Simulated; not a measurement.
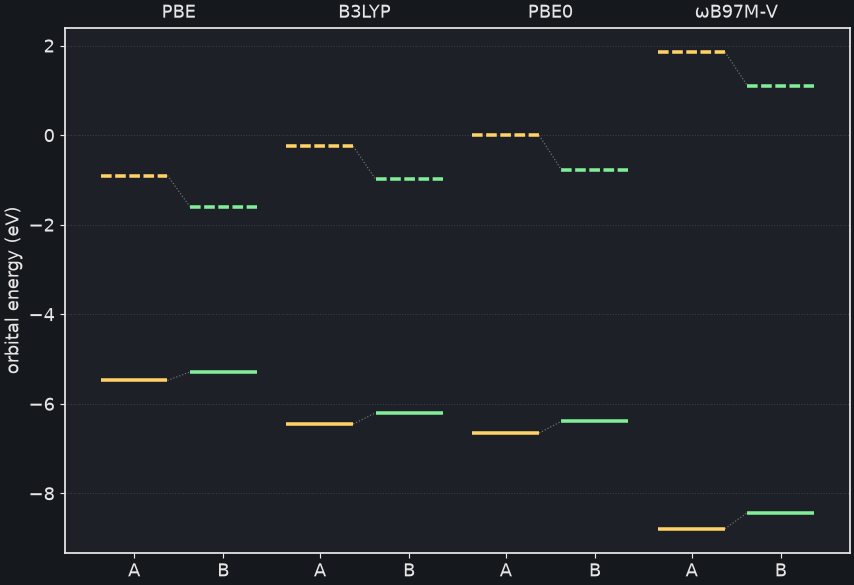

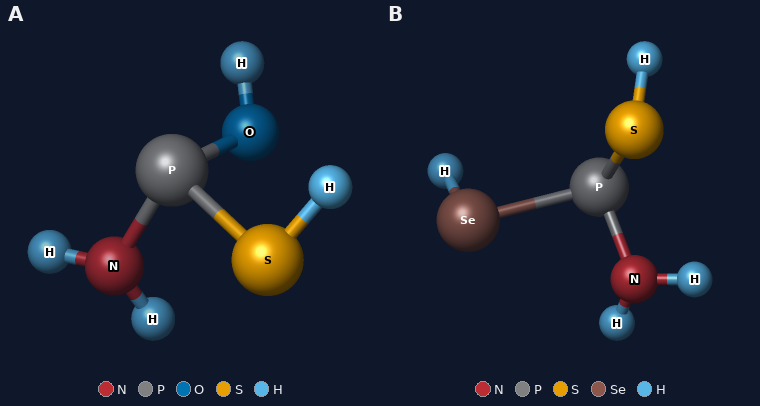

One change: A, PNH₄SO (SMILES NP(O)S, trivalent P–OH tautomer), becomes B, PNH₄SeS (SMILES NP(S)[SeH]). OH on P is replaced by SeH. HOMO (solid) and LUMO (dashed) computed in def2-TZVPP at PBE0-D4/def2-TZVP geometries, both minima by their frequencies, gas phase. Empty levels above zero depend strongly on the basis.

> What does the change do to HOMO and LUMO?

PBE: the HOMO rises by 0.19 eV, the LUMO falls by 0.69 eV, and the separation goes from 4.58 to 3.70 eV. B3LYP: the HOMO rises by 0.25 eV, the LUMO falls by 0.74 eV, and the separation goes from 6.20 to 5.21 eV. PBE0: the HOMO rises by 0.26 eV, the LUMO falls by 0.77 eV, and the separation goes from 6.65 to 5.61 eV. ωB97M-V: the HOMO rises by 0.36 eV, the LUMO falls by 0.75 eV, and the separation goes from 10.65 to 9.53 eV.

> Do the functionals agree on the effect?

They agree on the direction for both levels; the HOMO shift lies between 0.19 and 0.36 eV and the LUMO shift between −0.77 and −0.69 eV, while the separations themselves differ by up to 6.1 eV between functionals.
